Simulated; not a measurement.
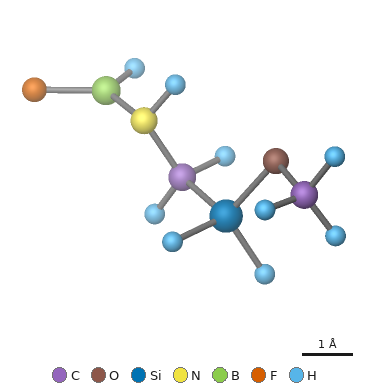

This is the input geometry for a relaxation of C2H9BFNOSi. The picture is a ball-and-stick view, seen from a free direction.

The run prepares the start of a later molecular dynamics calculation, from a guessed geometry.

Theory: RKS PBE/STO-3G.

Input file:
```yaml
crystal:
  periodic: [false, false, false]
  atoms:
    - { symbol: C, position_ang: [0.4768, -2.8084, -1.0519] }
    - { symbol: O, position_ang: [-0.1904, -1.515, -0.8886] }
    - { symbol: Si, position_ang: [0.336, -0.8304, 0.5898] }
    - { symbol: C, position_ang: [-0.3345, 0.8636, 0.8419] }
    - { symbol: "N", position_ang: [0.0033, 1.7389, -0.2571] }
    - { symbol: B, position_ang: [-0.5415, 3.1677, 0.0123] }
    - { symbol: F, position_ang: [0.3975, 4.2683, 0.128] }
    - { symbol: H, position_ang: [0.1084, -3.1813, -2.0258] }
    - { symbol: H, position_ang: [1.539, -2.6496, -1.099] }
    - { symbol: H, position_ang: [0.1498, -3.4724, -0.2297] }
    - { symbol: H, position_ang: [-0.0279, -1.7034, 1.7447] }
    - { symbol: H, position_ang: [1.8516, -0.678, 0.5917] }
    - { symbol: H, position_ang: [-1.5642, 0.7577, 0.85] }
    - { symbol: H, position_ang: [-0.0834, 1.2525, 1.8453] }
    - { symbol: H, position_ang: [-0.4436, 1.3965, -1.122] }
    - { symbol: H, position_ang: [-1.6997, 3.3707, 0.1147] }
basis:
  gaussian: { orbitals: STO-3G }
hamiltonian:
  xc: pbe
relax:
  f_tol: 0.02
  max_steps: 40
scf:
  lower_state_search: "off"
```

Launched with:
```bash
dft run input.yaml --threads 1 --pin off --max-ram 2048MiB --backend cpu --events-out ev --progress --plain --runs-dir out
```

**What does the optimiser find from here?**

The largest move after the best rigid fit is that of H16, 1.92 Å. Largest moves by element: H 1.92 Å, F 0.94 Å, N 0.69 Å, B 0.39 Å, C 0.35 Å, O 0.24 Å. Near-neighbour distances that change, for instance: N5–B6 1.553 → 1.418 Å, C4–H13 1.234 → 1.115 Å, B6–F7 1.451 → 1.336 Å, Si3–H12 1.523 → 1.464 Å. Bond angles that change, for instance: C4–N5–B6 110.1° → 126.1°, B6–N5–H15 107.4° → 121.0°, O2–Si3–C4 112.0° → 102.4°. Over 21 geometry steps the energy falls by 2.394 eV. The largest force component goes from 5.5 to 0.012 eV/Å. Cost: 51 s on 1 thread of Intel(R) Xeon(R) 6975P-C (Granite Rapids) (shared host), peak memory 0.23 GiB.

Final geometry:

```xyz
16

C     0.4469   -2.5748   -1.1414
O    -0.2686   -1.3646   -0.7181
Si    0.4123   -0.7902    0.7769
C    -0.5721    0.8031    1.0885
N    -0.6695    1.6356   -0.1555
B    -0.3293    3.0072   -0.2706
F     0.1115    3.6789    0.7973
H    -0.0095   -2.9085   -2.1017
H     1.5402   -2.4105   -1.3290
H     0.3606   -3.4264   -0.4168
H     0.2304   -1.7535    1.8655
H     1.8440   -0.5173    0.6417
H    -1.5915    0.5558    1.4652
H    -0.0856    1.4324    1.8623
H    -0.9978    1.0877   -0.9890
H    -0.4449    3.5222   -1.3311
```

The end point in the same view:

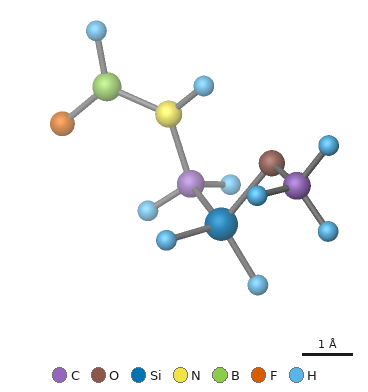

Limits of the set-up: STO-3G is a minimal basis, so the numbers are rough.
